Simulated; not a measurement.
Run report: TiSiH4Cl3OF, molecular dynamics (part 1 of 3)

The run: molecular dynamics of TiSiH4Cl3OF. Method and program: RKS PBE/def2-SVP.

It belongs to a series of runs on one base structure; here: dynamics from the highest image of the converged band.

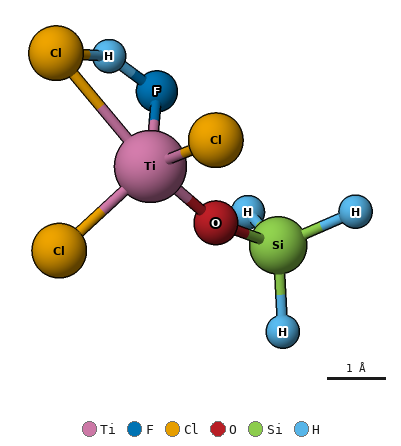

**Figure 1.** The structure as given in the input (ball-and-stick view, seen at an oblique angle). Sticks mark near contacts. Bond lengths as drawn: Cl–H 1.55 Å, Cl–Ti 2.19 to 2.57 Å, F–H 1.17 Å, F–Ti 2.02 Å, H–Si 1.50 Å, O–Si 1.70 Å and O–Ti 1.76 Å.

**Results in brief**

| quantity | value |
| --- | --- |
| outcome | finished |
| mean temperature over the second half | 76 K |
| trajectory | 200 steps, 100 fs |
| ensemble | nve |
| temperature in the input | 100.0 K |
| time step | 0.5 fs |
| potential energy (last step) | −73346.9486 eV |
| mean-field energy (last step) | −73346.9486 eV |
| largest force (length of the vector) (last step) | 0.697 eV/Å |
| hardware | 4 threads of Intel Xeon (Sapphire Rapids), 32 GiB of memory available, shared host |
| wall time | 5.1 min (CPU time 19 min) |
| peak memory | 0.28 GiB |

**Remarks**

So short a trajectory is not equilibrated.

**Input file**
```yaml
crystal:
  periodic: [false, false, false]
  atoms:
    - { symbol: Ti, position_ang: [0.159876, 0.209943, -0.042525] }
    - { symbol: F, position_ang: [-0.1726, 0.137131, 1.945482] }
    - { symbol: Cl, position_ang: [1.981822, -0.334176, -1.132976] }
    - { symbol: Cl, position_ang: [-1.070106, 1.564274, -1.239358] }
    - { symbol: O, position_ang: [-0.750162, -1.290935, -0.112739] }
    - { symbol: Si, position_ang: [-1.712577, -2.57387, 0.455566] }
    - { symbol: H, position_ang: [-1.286239, -2.914846, 1.852966] }
    - { symbol: H, position_ang: [-3.145887, -2.131437, 0.430649] }
    - { symbol: H, position_ang: [-1.502882, -3.742198, -0.460621] }
    - { symbol: Cl, position_ang: [1.383422, 2.079966, 1.222135] }
    - { symbol: H, position_ang: [0.512235, 1.081948, 2.017322] }
basis:
  gaussian: { orbitals: def2-SVP }
hamiltonian:
  xc: pbe
md:
  timestep: 0.5
  n_steps: 200
  ensemble: nve
  temperature: 100.0
  initial_velocities: maxwell_boltzmann
  seed: 11956
```

Launch command:
```bash
dft run input.yaml --threads 4 --pin off --max-ram 5120MiB --backend cpu --events-out ev --progress --plain --runs-dir out
```

**What the program printed**
```
Engine: dft, x86_64-unknown-linux-gnu
Functional definition: PBE
  parameter kappa = 0.804
  parameter beta = 0.06672455060314922
  exchange = pbe_x(kappa = kappa, mu = beta*pi^2/3)
  correlation = pbe_c(beta = beta)
1684 factors; their error is unknown
mean field evaluation 1: about -73338.9473 eV, gradient 6.7e1 eV
mean field evaluation 2: about -73072.4995 eV, gradient 3.6e2 eV
mean field evaluation 4: about -73309.7581 eV, gradient 1.5e2 eV
mean field evaluation 8: about -73347.0630 eV, gradient 7.0e-2 eV
mean field -73346.97393530 eV, -2695.4515757576 hartree, gradient 1.1e-5 eV, S^2 0.000000; 0 other end points of the search recorded, 0 dependent functions left out
the calculation of the forces begins
reference -73346.97403311 eV, -2695.4515793523 hartree; 54, 54 occupied and 97, 97 virtual orbitals, 1684 factors
md step     0: t =     0.00 fs  T =   100.0 K  F+E_penalty+E_count = -73346.97393530 eV  E_kin = 0.116334 eV  conserved = -73346.85760130 eV  (55 SCF iters)
these checks for a lower state are left out or cut short: starts, cluster_reference, orbital_swaps, neighbouring_geometries, increment
1684 factors; their error is unknown
mean field evaluation 16: about -73346.9732 eV, gradient 1.0e-1 eV
mean field -73346.97317678 eV, -2695.4515478827 hartree, gradient 1.8e-5 eV, S^2 0.000000; 0 other end points of the search recorded, 0 dependent functions left out
the calculation of the forces begins
reference -73346.97327457 eV, -2695.4515514763 hartree; 54, 54 occupied and 97, 97 virtual orbitals, 1684 factors
md step     1: t =     0.50 fs  T =    99.4 K  F+E_penalty+E_count = -73346.97317678 eV  E_kin = 0.115578 eV  conserved = -73346.85759839 eV  (34 SCF iters)
[... from here on the SCF iterations and repeated set-up lines of each step are left out, up to the last step ...]
md step     2: t =     1.00 fs  T =    97.4 K  F+E_penalty+E_count = -73346.97094171 eV  E_kin = 0.113353 eV  conserved = -73346.85758839 eV  (34 SCF iters)
md step     3: t =     1.50 fs  T =    94.4 K  F+E_penalty+E_count = -73346.96740150 eV  E_kin = 0.109830 eV  conserved = -73346.85757158 eV  (34 SCF iters)
md step     4: t =     2.00 fs  T =    90.5 K  F+E_penalty+E_count = -73346.96282827 eV  E_kin = 0.105277 eV  conserved = -73346.85755141 eV  (27 SCF iters)
md step     5: t =     2.50 fs  T =    86.0 K  F+E_penalty+E_count = -73346.95755518 eV  E_kin = 0.100026 eV  conserved = -73346.85752912 eV  (27 SCF iters)
md step     6: t =     3.00 fs  T =    81.2 K  F+E_penalty+E_count = -73346.95194130 eV  E_kin = 0.094434 eV  conserved = -73346.85750768 eV  (27 SCF iters)
md step     7: t =     3.50 fs  T =    76.4 K  F+E_penalty+E_count = -73346.94633061 eV  E_kin = 0.088841 eV  conserved = -73346.85748966 eV  (27 SCF iters)
md step     8: t =     4.00 fs  T =    71.8 K  F+E_penalty+E_count = -73346.94101684 eV  E_kin = 0.083541 eV  conserved = -73346.85747587 eV  (27 SCF iters)
md step     9: t =     4.50 fs  T =    67.7 K  F+E_penalty+E_count = -73346.93622030 eV  E_kin = 0.078753 eV  conserved = -73346.85746769 eV  (27 SCF iters)
md step    10: t =     5.00 fs  T =    64.1 K  F+E_penalty+E_count = -73346.93207118 eV  E_kin = 0.074606 eV  conserved = -73346.85746533 eV  (26 SCF iters)
md step    11: t =     5.50 fs  T =    61.2 K  F+E_penalty+E_count = -73346.92860621 eV  E_kin = 0.071139 eV  conserved = -73346.85746758 eV  (27 SCF iters)
md step    12: t =     6.00 fs  T =    58.7 K  F+E_penalty+E_count = -73346.92578004 eV  E_kin = 0.068305 eV  conserved = -73346.85747466 eV  (27 SCF iters)
md step    13: t =     6.50 fs  T =    56.7 K  F+E_penalty+E_count = -73346.92347965 eV  E_kin = 0.065996 eV  conserved = -73346.85748348 eV  (27 SCF iters)
md step    14: t =     7.00 fs  T =    55.1 K  F+E_penalty+E_count = -73346.92155730 eV  E_kin = 0.064064 eV  conserved = -73346.85749318 eV  (27 SCF iters)
md step    15: t =     7.50 fs  T =    53.6 K  F+E_penalty+E_count = -73346.91985827 eV  E_kin = 0.062358 eV  conserved = -73346.85750065 eV  (27 SCF iters)
md step    16: t =     8.00 fs  T =    52.2 K  F+E_penalty+E_count = -73346.91825819 eV  E_kin = 0.060753 eV  conserved = -73346.85750529 eV  (27 SCF iters)
md step    17: t =     8.50 fs  T =    50.9 K  F+E_penalty+E_count = -73346.91668685 eV  E_kin = 0.059182 eV  conserved = -73346.85750525 eV  (27 SCF iters)
md step    18: t =     9.00 fs  T =    49.6 K  F+E_penalty+E_count = -73346.91514829 eV  E_kin = 0.057648 eV  conserved = -73346.85750036 eV  (27 SCF iters)
md step    19: t =     9.50 fs  T =    48.3 K  F+E_penalty+E_count = -73346.91372233 eV  E_kin = 0.056232 eV  conserved = -73346.85749082 eV  (34 SCF iters)
md step    20: t =    10.00 fs  T =    47.3 K  F+E_penalty+E_count = -73346.91255340 eV  E_kin = 0.055073 eV  conserved = -73346.85747991 eV  (34 SCF iters)
md step    21: t =    10.50 fs  T =    46.7 K  F+E_penalty+E_count = -73346.91181676 eV  E_kin = 0.054347 eV  conserved = -73346.85746946 eV  (34 SCF iters)
md step    22: t =    11.00 fs  T =    46.6 K  F+E_penalty+E_count = -73346.91168070 eV  E_kin = 0.054218 eV  conserved = -73346.85746220 eV  (34 SCF iters)
md step    23: t =    11.50 fs  T =    47.1 K  F+E_penalty+E_count = -73346.91226288 eV  E_kin = 0.054802 eV  conserved = -73346.85746046 eV  (34 SCF iters)
md step    24: t =    12.00 fs  T =    48.2 K  F+E_penalty+E_count = -73346.91359455 eV  E_kin = 0.056129 eV  conserved = -73346.85746540 eV  (34 SCF iters)
md step    25: t =    12.50 fs  T =    50.0 K  F+E_penalty+E_count = -73346.91560157 eV  E_kin = 0.058125 eV  conserved = -73346.85747686 eV  (33 SCF iters)
md step    26: t =    13.00 fs  T =    52.1 K  F+E_penalty+E_count = -73346.91810728 eV  E_kin = 0.060614 eV  conserved = -73346.85749328 eV  (34 SCF iters)
md step    27: t =    13.50 fs  T =    54.5 K  F+E_penalty+E_count = -73346.92085771 eV  E_kin = 0.063346 eV  conserved = -73346.85751175 eV  (34 SCF iters)
md step    28: t =    14.00 fs  T =    56.8 K  F+E_penalty+E_count = -73346.92356465 eV  E_kin = 0.066035 eV  conserved = -73346.85752922 eV  (33 SCF iters)
md step    29: t =    14.50 fs  T =    58.8 K  F+E_penalty+E_count = -73346.92595523 eV  E_kin = 0.068413 eV  conserved = -73346.85754267 eV  (34 SCF iters)
md step    30: t =    15.00 fs  T =    60.4 K  F+E_penalty+E_count = -73346.92781901 eV  E_kin = 0.070269 eV  conserved = -73346.85754987 eV  (34 SCF iters)
md step    31: t =    15.50 fs  T =    61.5 K  F+E_penalty+E_count = -73346.92904192 eV  E_kin = 0.071492 eV  conserved = -73346.85755004 eV  (33 SCF iters)
md step    32: t =    16.00 fs  T =    62.0 K  F+E_penalty+E_count = -73346.92962053 eV  E_kin = 0.072077 eV  conserved = -73346.85754356 eV  (35 SCF iters)
md step    33: t =    16.50 fs  T =    62.0 K  F+E_penalty+E_count = -73346.92965671 eV  E_kin = 0.072124 eV  conserved = -73346.85753264 eV  (28 SCF iters)
md step    34: t =    17.00 fs  T =    61.7 K  F+E_penalty+E_count = -73346.92933138 eV  E_kin = 0.071812 eV  conserved = -73346.85751894 eV  (28 SCF iters)
md step    35: t =    17.50 fs  T =    61.3 K  F+E_penalty+E_count = -73346.92886953 eV  E_kin = 0.071365 eV  conserved = -73346.85750460 eV  (28 SCF iters)
md step    36: t =    18.00 fs  T =    61.0 K  F+E_penalty+E_count = -73346.92849941 eV  E_kin = 0.071007 eV  conserved = -73346.85749266 eV  (28 SCF iters)
md step    37: t =    18.50 fs  T =    61.0 K  F+E_penalty+E_count = -73346.92841132 eV  E_kin = 0.070926 eV  conserved = -73346.85748511 eV  (27 SCF iters)
md step    38: t =    19.00 fs  T =    61.2 K  F+E_penalty+E_count = -73346.92872632 eV  E_kin = 0.071243 eV  conserved = -73346.85748316 eV  (27 SCF iters)
md step    39: t =    19.50 fs  T =    61.9 K  F+E_penalty+E_count = -73346.92947612 eV  E_kin = 0.071989 eV  conserved = -73346.85748723 eV  (27 SCF iters)
md step    40: t =    20.00 fs  T =    62.8 K  F+E_penalty+E_count = -73346.93059622 eV  E_kin = 0.073099 eV  conserved = -73346.85749682 eV  (27 SCF iters)
md step    41: t =    20.50 fs  T =    64.0 K  F+E_penalty+E_count = -73346.93193285 eV  E_kin = 0.074422 eV  conserved = -73346.85751086 eV  (27 SCF iters)
md step    42: t =    21.00 fs  T =    65.1 K  F+E_penalty+E_count = -73346.93326151 eV  E_kin = 0.075734 eV  conserved = -73346.85752750 eV  (27 SCF iters)
md step    43: t =    21.50 fs  T =    66.0 K  F+E_penalty+E_count = -73346.93431610 eV  E_kin = 0.076771 eV  conserved = -73346.85754466 eV  (33 SCF iters)
md step    44: t =    22.00 fs  T =    66.4 K  F+E_penalty+E_count = -73346.93482345 eV  E_kin = 0.077264 eV  conserved = -73346.85755903 eV  (34 SCF iters)
md step    45: t =    22.50 fs  T =    66.2 K  F+E_penalty+E_count = -73346.93454571 eV  E_kin = 0.076976 eV  conserved = -73346.85756956 eV  (34 SCF iters)
md step    46: t =    23.00 fs  T =    65.1 K  F+E_penalty+E_count = -73346.93331450 eV  E_kin = 0.075741 eV  conserved = -73346.85757359 eV  (34 SCF iters)
md step    47: t =    23.50 fs  T =    63.2 K  F+E_penalty+E_count = -73346.93106538 eV  E_kin = 0.073496 eV  conserved = -73346.85756915 eV  (34 SCF iters)
md step    48: t =    24.00 fs  T =    60.4 K  F+E_penalty+E_count = -73346.92786151 eV  E_kin = 0.070305 eV  conserved = -73346.85755700 eV  (34 SCF iters)
md step    49: t =    24.50 fs  T =    57.0 K  F+E_penalty+E_count = -73346.92389658 eV  E_kin = 0.066359 eV  conserved = -73346.85753732 eV  (34 SCF iters)
md step    50: t =    25.00 fs  T =    53.3 K  F+E_penalty+E_count = -73346.91948459 eV  E_kin = 0.061973 eV  conserved = -73346.85751197 eV  (27 SCF iters)
md step    51: t =    25.50 fs  T =    49.5 K  F+E_penalty+E_count = -73346.91502799 eV  E_kin = 0.057544 eV  conserved = -73346.85748409 eV  (27 SCF iters)
md step    52: t =    26.00 fs  T =    46.0 K  F+E_penalty+E_count = -73346.91096911 eV  E_kin = 0.053512 eV  conserved = -73346.85745733 eV  (27 SCF iters)
md step    53: t =    26.50 fs  T =    43.2 K  F+E_penalty+E_count = -73346.90773212 eV  E_kin = 0.050297 eV  conserved = -73346.85743540 eV  (27 SCF iters)
md step    54: t =    27.00 fs  T =    41.5 K  F+E_penalty+E_count = -73346.90566430 eV  E_kin = 0.048243 eV  conserved = -73346.85742138 eV  (29 SCF iters)
md step    55: t =    27.50 fs  T =    40.9 K  F+E_penalty+E_count = -73346.90498745 eV  E_kin = 0.047570 eV  conserved = -73346.85741716 eV  (27 SCF iters)
md step    56: t =    28.00 fs  T =    41.6 K  F+E_penalty+E_count = -73346.90576834 eV  E_kin = 0.048345 eV  conserved = -73346.85742307 eV  (28 SCF iters)
md step    57: t =    28.50 fs  T =    43.4 K  F+E_penalty+E_count = -73346.90791345 eV  E_kin = 0.050476 eV  conserved = -73346.85743789 eV  (28 SCF iters)
md step    58: t =    29.00 fs  T =    46.2 K  F+E_penalty+E_count = -73346.91118800 eV  E_kin = 0.053729 eV  conserved = -73346.85745922 eV  (27 SCF iters)
md step    59: t =    29.50 fs  T =    49.7 K  F+E_penalty+E_count = -73346.91525411 eV  E_kin = 0.057770 eV  conserved = -73346.85748401 eV  (34 SCF iters)
md step    60: t =    30.00 fs  T =    53.5 K  F+E_penalty+E_count = -73346.91971944 eV  E_kin = 0.062210 eV  conserved = -73346.85750905 eV  (34 SCF iters)
md step    61: t =    30.50 fs  T =    57.3 K  F+E_penalty+E_count = -73346.92418752 eV  E_kin = 0.066656 eV  conserved = -73346.85753181 eV  (34 SCF iters)
md step    62: t =    31.00 fs  T =    60.8 K  F+E_penalty+E_count = -73346.92830085 eV  E_kin = 0.070751 eV  conserved = -73346.85755026 eV  (34 SCF iters)
md step    63: t =    31.50 fs  T =    63.8 K  F+E_penalty+E_count = -73346.93177400 eV  E_kin = 0.074210 eV  conserved = -73346.85756363 eV  (34 SCF iters)
md step    64: t =    32.00 fs  T =    66.1 K  F+E_penalty+E_count = -73346.93441203 eV  E_kin = 0.076842 eV  conserved = -73346.85757013 eV  (34 SCF iters)
md step    65: t =    32.50 fs  T =    67.5 K  F+E_penalty+E_count = -73346.93612512 eV  E_kin = 0.078554 eV  conserved = -73346.85757109 eV  (34 SCF iters)
md step    66: t =    33.00 fs  T =    68.2 K  F+E_penalty+E_count = -73346.93692612 eV  E_kin = 0.079361 eV  conserved = -73346.85756541 eV  (34 SCF iters)
md step    67: t =    33.50 fs  T =    68.2 K  F+E_penalty+E_count = -73346.93693218 eV  E_kin = 0.079379 eV  conserved = -73346.85755355 eV  (34 SCF iters)
md step    68: t =    34.00 fs  T =    67.8 K  F+E_penalty+E_count = -73346.93635533 eV  E_kin = 0.078819 eV  conserved = -73346.85753667 eV  (34 SCF iters)
md step    69: t =    34.50 fs  T =    67.0 K  F+E_penalty+E_count = -73346.93548502 eV  E_kin = 0.077968 eV  conserved = -73346.85751717 eV  (34 SCF iters)
md step    70: t =    35.00 fs  T =    66.3 K  F+E_penalty+E_count = -73346.93465430 eV  E_kin = 0.077157 eV  conserved = -73346.85749701 eV  (34 SCF iters)
md step    71: t =    35.50 fs  T =    65.9 K  F+E_penalty+E_count = -73346.93419401 eV  E_kin = 0.076713 eV  conserved = -73346.85748051 eV  (34 SCF iters)
md step    72: t =    36.00 fs  T =    66.1 K  F+E_penalty+E_count = -73346.93436811 eV  E_kin = 0.076896 eV  conserved = -73346.85747163 eV  (29 SCF iters)
md step    73: t =    36.50 fs  T =    66.9 K  F+E_penalty+E_count = -73346.93531069 eV  E_kin = 0.077836 eV  conserved = -73346.85747436 eV  (28 SCF iters)
md step    74: t =    37.00 fs  T =    68.3 K  F+E_penalty+E_count = -73346.93697570 eV  E_kin = 0.079486 eV  conserved = -73346.85748923 eV  (27 SCF iters)
md step    75: t =    37.50 fs  T =    70.2 K  F+E_penalty+E_count = -73346.93912639 eV  E_kin = 0.081612 eV  conserved = -73346.85751410 eV  (27 SCF iters)
md step    76: t =    38.00 fs  T =    72.1 K  F+E_penalty+E_count = -73346.94136861 eV  E_kin = 0.083825 eV  conserved = -73346.85754348 eV  (28 SCF iters)
md step    77: t =    38.50 fs  T =    73.6 K  F+E_penalty+E_count = -73346.94322907 eV  E_kin = 0.085657 eV  conserved = -73346.85757158 eV  (34 SCF iters)
md step    78: t =    39.00 fs  T =    74.5 K  F+E_penalty+E_count = -73346.94425380 eV  E_kin = 0.086661 eV  conserved = -73346.85759274 eV  (34 SCF iters)
md step    79: t =    39.50 fs  T =    74.4 K  F+E_penalty+E_count = -73346.94410350 eV  E_kin = 0.086501 eV  conserved = -73346.85760205 eV  (34 SCF iters)
md step    80: t =    40.00 fs  T =    73.1 K  F+E_penalty+E_count = -73346.94262354 eV  E_kin = 0.085026 eV  conserved = -73346.85759760 eV  (34 SCF iters)
md step    81: t =    40.50 fs  T =    70.7 K  F+E_penalty+E_count = -73346.93987049 eV  E_kin = 0.082290 eV  conserved = -73346.85758083 eV  (34 SCF iters)
md step    82: t =    41.00 fs  T =    67.5 K  F+E_penalty+E_count = -73346.93609368 eV  E_kin = 0.078538 eV  conserved = -73346.85755553 eV  (33 SCF iters)
md step    83: t =    41.50 fs  T =    63.7 K  F+E_penalty+E_count = -73346.93168068 eV  E_kin = 0.074155 eV  conserved = -73346.85752605 eV  (34 SCF iters)
md step    84: t =    42.00 fs  T =    59.8 K  F+E_penalty+E_count = -73346.92708464 eV  E_kin = 0.069587 eV  conserved = -73346.85749757 eV  (34 SCF iters)
md step    85: t =    42.50 fs  T =    56.1 K  F+E_penalty+E_count = -73346.92274669 eV  E_kin = 0.065272 eV  conserved = -73346.85747439 eV  (35 SCF iters)
md step    86: t =    43.00 fs  T =    52.9 K  F+E_penalty+E_count = -73346.91903095 eV  E_kin = 0.061572 eV  conserved = -73346.85745856 eV  (28 SCF iters)
md step    87: t =    43.50 fs  T =    50.5 K  F+E_penalty+E_count = -73346.91618522 eV  E_kin = 0.058734 eV  conserved = -73346.85745123 eV  (28 SCF iters)
md step    88: t =    44.00 fs  T =    48.9 K  F+E_penalty+E_count = -73346.91432616 eV  E_kin = 0.056875 eV  conserved = -73346.85745147 eV  (27 SCF iters)
md step    89: t =    44.50 fs  T =    48.1 K  F+E_penalty+E_count = -73346.91345196 eV  E_kin = 0.055994 eV  conserved = -73346.85745749 eV  (27 SCF iters)
md step    90: t =    45.00 fs  T =    48.1 K  F+E_penalty+E_count = -73346.91347098 eV  E_kin = 0.056004 eV  conserved = -73346.85746650 eV  (27 SCF iters)
md step    91: t =    45.50 fs  T =    48.8 K  F+E_penalty+E_count = -73346.91424031 eV  E_kin = 0.056764 eV  conserved = -73346.85747653 eV  (29 SCF iters)
md step    92: t =    46.00 fs  T =    50.0 K  F+E_penalty+E_count = -73346.91559947 eV  E_kin = 0.058113 eV  conserved = -73346.85748603 eV  (28 SCF iters)
md step    93: t =    46.50 fs  T =    51.5 K  F+E_penalty+E_count = -73346.91739551 eV  E_kin = 0.059901 eV  conserved = -73346.85749435 eV  (28 SCF iters)
md step    94: t =    47.00 fs  T =    53.3 K  F+E_penalty+E_count = -73346.91949406 eV  E_kin = 0.061992 eV  conserved = -73346.85750175 eV  (35 SCF iters)
md step    95: t =    47.50 fs  T =    55.2 K  F+E_penalty+E_count = -73346.92177800 eV  E_kin = 0.064268 eV  conserved = -73346.85750967 eV  (34 SCF iters)
md step    96: t =    48.00 fs  T =    57.3 K  F+E_penalty+E_count = -73346.92413521 eV  E_kin = 0.066617 eV  conserved = -73346.85751848 eV  (34 SCF iters)
md step    97: t =    48.50 fs  T =    59.2 K  F+E_penalty+E_count = -73346.92644719 eV  E_kin = 0.068919 eV  conserved = -73346.85752780 eV  (34 SCF iters)
md step    98: t =    49.00 fs  T =    61.1 K  F+E_penalty+E_count = -73346.92858550 eV  E_kin = 0.071047 eV  conserved = -73346.85753840 eV  (34 SCF iters)
md step    99: t =    49.50 fs  T =    62.6 K  F+E_penalty+E_count = -73346.93041501 eV  E_kin = 0.072867 eV  conserved = -73346.85754791 eV  (34 SCF iters)
md step   100: t =    50.00 fs  T =    63.8 K  F+E_penalty+E_count = -73346.93182130 eV  E_kin = 0.074267 eV  conserved = -73346.85755410 eV  (34 SCF iters)
md step   101: t =    50.50 fs  T =    64.6 K  F+E_penalty+E_count = -73346.93274756 eV  E_kin = 0.075194 eV  conserved = -73346.85755393 eV  (34 SCF iters)
md step   102: t =    51.00 fs  T =    65.1 K  F+E_penalty+E_count = -73346.93323728 eV  E_kin = 0.075692 eV  conserved = -73346.85754537 eV  (34 SCF iters)
md step   103: t =    51.50 fs  T =    65.3 K  F+E_penalty+E_count = -73346.93346029 eV  E_kin = 0.075932 eV  conserved = -73346.85752826 eV  (34 SCF iters)
```
